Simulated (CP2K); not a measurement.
**GaGeH5 (SMILES [GaH2][GeH3]): revPBE-D3(BJ)/TZV2P-MOLOPT-PBE-GTH (core potential)**

What is the energy change on altering one bond length of GaGeH5 at revPBE-D3(BJ)/TZV2P-MOLOPT-PBE-GTH (core potential)? 

The calculation is run with CP2K 2026.2.

### 1 The molecule

GaGeH5: 7 atoms, total charge 0, spin state singlet. SMILES: `[GaH2][GeH3]`. The shape is that of a PBE0-D4/def2-TZVP optimisation.

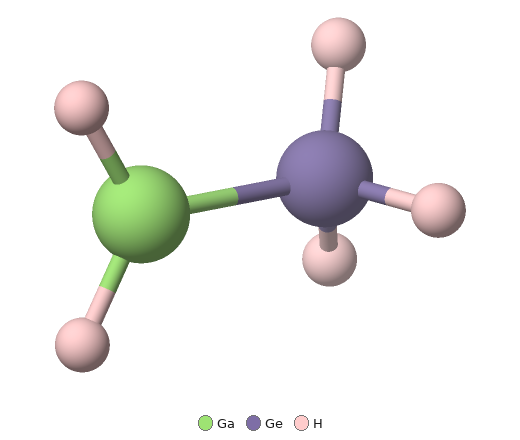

Viewed from a chosen angle; gallium green, germanium purple, hydrogen pink.

### 2 A single-point energy at revPBE-D3(BJ)/TZV2P-MOLOPT-PBE-GTH (core potential)

File run.inp:

```
&GLOBAL
 PROJECT_NAME run
 RUN_TYPE ENERGY
 PRINT_LEVEL MEDIUM
&END GLOBAL

&FORCE_EVAL
 METHOD QS
 &DFT
  BASIS_SET_FILE_NAME BASIS_MOLOPT_UZH
  POTENTIAL_FILE_NAME POTENTIAL_UZH
  &QS
   METHOD GPW
   EPS_DEFAULT 1.0E-10
  &END QS
  &MGRID
   CUTOFF 400
   REL_CUTOFF 50
   NGRIDS 4
  &END MGRID
  ! isolated system
  &POISSON
   PERIODIC NONE
   POISSON_SOLVER MULTIPOLE
  &END POISSON
  &SCF
   SCF_GUESS ATOMIC
   EPS_SCF 1.0E-06
   MAX_SCF 100
   ADDED_MOS 5
   &DIAGONALIZATION
    ALGORITHM STANDARD
   &END DIAGONALIZATION
   &MIXING
    METHOD BROYDEN_MIXING
    ALPHA 0.3
    NBUFFER 8
   &END MIXING
  &END SCF
  ! functional
  &XC
   &XC_FUNCTIONAL
    &PBE
     PARAMETRIZATION REVPBE
    &END PBE
   &END XC_FUNCTIONAL
   &VDW_POTENTIAL
    POTENTIAL_TYPE PAIR_POTENTIAL
    &PAIR_POTENTIAL
     TYPE DFTD3(BJ)
     PARAMETER_FILE_NAME dftd3.dat
     REFERENCE_FUNCTIONAL revPBE
     R_CUTOFF 15
    &END PAIR_POTENTIAL
   &END VDW_POTENTIAL
  &END XC
  ! extra output
  &PRINT
   &MOMENTS
    PERIODIC F
    REFERENCE COM
    MAX_MOMENT 1
   &END MOMENTS
   &MO ON
    ENERGIES T
    OCCUPATION_NUMBERS T
    NDIGITS 6
    &EACH
     QS_SCF 0
    &END EACH
    ADD_LAST NUMERIC
   &END MO
   &HIRSHFELD OFF
   &END HIRSHFELD
  &END PRINT
 &END DFT
 ! structure
 &SUBSYS
  &CELL
   ABC 10.5 11.1 9.5
   PERIODIC NONE
  &END CELL
  &COORD
   Ga     4.827250     4.477650     4.989150
   Ge     5.471550     6.825150     4.770350
   H      5.723650     3.482950     5.812750
   H      3.500750     3.945550     4.334950
   H      4.886250     7.494550     3.513150
   H      4.947650     7.617050     5.986850
   H      6.999250     7.017850     4.737150
  &END COORD
  &KIND Ga
   BASIS_SET TZV2P-MOLOPT-PBE-GTH-q13
   POTENTIAL GTH-PBE-q13
  &END KIND
  &KIND Ge
   BASIS_SET TZV2P-MOLOPT-PBE-GTH-q4
   POTENTIAL GTH-PBE-q4
  &END KIND
  &KIND H
   BASIS_SET TZV2P-MOLOPT-PBE-GTH-q1
   POTENTIAL GTH-PBE-q1
  &END KIND
 &END SUBSYS
&END FORCE_EVAL
```

Run with:

```
OMP_NUM_THREADS=1 cp2k.psmp run.inp > run.out
```

Standard output:

```text
CP2K| version string:                                       CP2K version 2026.2
[...]
 GLOBAL| Method name                                                        CP2K
[...]
 GLOBAL| Run type                                                         ENERGY
[...]
 DFT| Spin restricted Kohn-Sham (RKS) calculation                            RKS
 DFT| Multiplicity                                                             1
[...]
 DFT| Charge                                                                   0
[...]
 FUNCTIONAL| PBE:
[...]
 QS| Method:                                                                 GPW
[...]
 QS| Density cutoff [a.u.]:                                                200.0
[...]
 QS| Relative density cutoff [a.u.]:                                        25.0
[...]
                             - Atoms:                                          7
[...]
                             - Spherical basis functions:                    140
[...]
 Number of electrons:                                                         22
[...]
     1 NoMix/Diag. 0.30E+00    2.5     1.13612059       -81.0473426899 -8.10E+01
[...]
    22 Broy./Diag. 0.30E+00    3.9     0.00000033       -81.4553969294 -1.34E-07
  *** SCF run converged in    22 steps ***
[...]
  Overlap energy of the core charge distribution:               0.00000198330104
  Self energy of the core charge distribution:               -112.67690593886059
  Core Hamiltonian energy:                                     33.53688224740765
  Hartree energy:                                              10.78495507239571
  Exchange-correlation energy:                                -13.09163037610176
  Dispersion energy:                                           -0.00869991753124
  Total energy:                                               -81.45539692938920
[...]
                     Mulliken Population Analysis
 #  Atom  Element  Kind  Atomic population                           Net charge
       1     Ga       1         12.718192                              0.281808
       2     Ge       2          3.811301                              0.188699
       3     H        3          1.061861                             -0.061861
       4     H        3          1.062065                             -0.062065
       5     H        3          1.115202                             -0.115202
       6     H        3          1.115992                             -0.115992
       7     H        3          1.115387                             -0.115387
 # Total charge                             22.000000                  0.000000
[...]
  Dipole moment [Debye]
    X= -0.5657437E-01 Y= -0.2698765E+00 Z= -0.1881812E-01  Total=      0.2763840
 ENERGY| Total FORCE_EVAL ( QS ) energy [hartree]            -81.455396929389195
[...]
```

Run time: 89 s. Hardware: 1 thread of Intel Xeon Platinum 8175M at 2.50GHz (Skylake/Cascade Lake), shared host; peak memory 1.6 GiB.

### 3 The distorted shape at the same level

File molecule.xyz:

```xyz
7

Ga    -0.500940    -1.210417    -0.012122
Ge     0.143360     1.137083    -0.230922
H      0.529900    -2.354300     0.935000
H     -1.827440    -1.742517    -0.666322
H     -0.441940     1.806483    -1.488122
H     -0.380540     1.928983     0.985578
H      1.671060     1.329783    -0.264122
```

File job.inp:

```
&GLOBAL
   PROJECT_NAME job
   RUN_TYPE ENERGY
   PRINT_LEVEL MEDIUM
&END GLOBAL

&FORCE_EVAL
   METHOD QS
   &DFT
      BASIS_SET_FILE_NAME BASIS_MOLOPT_UZH
      POTENTIAL_FILE_NAME POTENTIAL_UZH
      &QS
         METHOD GPW
         EPS_DEFAULT 1.0E-10
      &END QS
      &MGRID
         CUTOFF 400
         REL_CUTOFF 50
         NGRIDS 4
      &END MGRID
      &POISSON
         PERIODIC NONE
         POISSON_SOLVER MULTIPOLE
      &END POISSON
      &SCF
         SCF_GUESS ATOMIC
         EPS_SCF 1.0E-06
         MAX_SCF 30
         &OT
            MINIMIZER DIIS
            PRECONDITIONER FULL_ALL
         &END OT
         &OUTER_SCF
            EPS_SCF 1.0E-06
            MAX_SCF 10
         &END OUTER_SCF
      &END SCF
      &XC
         &XC_FUNCTIONAL
            &PBE
               PARAMETRIZATION REVPBE
            &END PBE
         &END XC_FUNCTIONAL
         &VDW_POTENTIAL
            POTENTIAL_TYPE PAIR_POTENTIAL
            &PAIR_POTENTIAL
               TYPE DFTD3(BJ)
               PARAMETER_FILE_NAME dftd3.dat
               REFERENCE_FUNCTIONAL revPBE
               R_CUTOFF 15
            &END PAIR_POTENTIAL
         &END VDW_POTENTIAL
      &END XC
      &PRINT
         &MOMENTS
            PERIODIC F
            REFERENCE COM
            MAX_MOMENT 1
         &END MOMENTS
         &MO_CUBES
            NLUMO 1
            NHOMO -1
            WRITE_CUBE F
         &END MO_CUBES
         &HIRSHFELD OFF
         &END HIRSHFELD
      &END PRINT
   &END DFT
   &SUBSYS
      &CELL
         ABC 10.5 11.3 9.5
         PERIODIC NONE
      &END CELL
      &TOPOLOGY
         COORD_FILE_NAME molecule.xyz
         COORD_FILE_FORMAT XYZ
         &CENTER_COORDINATES
         &END CENTER_COORDINATES
      &END TOPOLOGY
      &KIND Ga
         BASIS_SET TZV2P-MOLOPT-PBE-GTH-q13
         POTENTIAL GTH-PBE-q13
      &END KIND
      &KIND Ge
         BASIS_SET TZV2P-MOLOPT-PBE-GTH-q4
         POTENTIAL GTH-PBE-q4
      &END KIND
      &KIND H
         BASIS_SET TZV2P-MOLOPT-PBE-GTH-q1
         POTENTIAL GTH-PBE-q1
      &END KIND
   &END SUBSYS
&END FORCE_EVAL
```

Run with:

```
OMP_NUM_THREADS=1 cp2k.psmp -i job.inp -o job.out
```

Standard output, cut to the lines that bear on the results:

```text
CP2K| version string:                                       CP2K version 2026.2
[...]
 GLOBAL| Method name                                                        CP2K
[...]
 GLOBAL| Run type                                                         ENERGY
[...]
 DFT| Spin restricted Kohn-Sham (RKS) calculation                            RKS
 DFT| Multiplicity                                                             1
[...]
 DFT| Charge                                                                   0
[...]
 FUNCTIONAL| PBE:
[...]
 QS| Method:                                                                 GPW
[...]
 QS| Density cutoff [a.u.]:                                                200.0
[...]
 QS| Relative density cutoff [a.u.]:                                        25.0
[...]
                             - Atoms:                                          7
[...]
                             - Spherical basis functions:                    140
[...]
 Number of electrons:                                                         22
[...]
     1 OT DIIS     0.15E+00    3.1     0.24302584       -78.5472249084 -7.85E+01
[...]
     9 OT DIIS     0.15E+00    3.2     0.00000092       -81.4457729468 -5.22E-09
  *** SCF run converged in     9 steps ***
[...]
  Overlap energy of the core charge distribution:               0.00000189555031
  Self energy of the core charge distribution:               -112.67690593886059
  Core Hamiltonian energy:                                     33.46832076255221
  Hartree energy:                                              10.82963722114393
  Exchange-correlation energy:                                -13.05808923815917
  Dispersion energy:                                           -0.00873764903332
  Total energy:                                               -81.44577294680661
[...]
                     Mulliken Population Analysis
 #  Atom  Element  Kind  Atomic population                           Net charge
       1     Ga       1         12.721601                              0.278399
       2     Ge       2          3.785210                              0.214790
       3     H        3          1.088273                             -0.088273
[...]
  Dipole moment [Debye]
    X= -0.3032738E+00 Y=  0.1756208E+00 Z= -0.2964926E+00  Total=      0.4590485
[...]
 HOMO - LUMO gap [eV] :    3.687960
 ENERGY| Total FORCE_EVAL ( QS ) energy [hartree]            -81.445772946806613
[...]
```

Run time: 2.2 min. Hardware: 1 thread of Intel Xeon Platinum 8175M at 2.50GHz (Skylake/Cascade Lake), shared host; peak memory 0.91 GiB.

### 4 Outcome

At revPBE-D3(BJ)/TZV2P-MOLOPT-PBE-GTH (core potential):

| quantity | value |
| --- | --- |
| first shape: total energy | -81.45540 Eh |
| first shape: dipole moment | 0.28 D |
| first shape: HOMO energy | -6.47 eV |
| first shape: LUMO energy | -2.76 eV |
| first shape: HOMO–LUMO gap | 3.70 eV |
| first shape: dispersion energy | -22.84 kJ/mol |
| distorted shape: total energy | -81.44577 Eh |
| distorted shape: dipole moment | 0.46 D |
| distorted shape: HOMO energy | -6.49 eV |
| distorted shape: LUMO energy | -2.80 eV |
| distorted shape: HOMO–LUMO gap | 3.69 eV |
| distorted shape: dispersion energy | -22.94 kJ/mol |
| energy change with the Ga1–H3 bond stretched from 1.572 to 1.808 Å | 0.262 eV |

In words: With the Ga1–H3 bond stretched from 1.572 to 1.808 Å the energy rises by 0.26 eV (6.0 kcal/mol). The first shape isn't relaxed at this level, so the change isn't measured from a minimum.
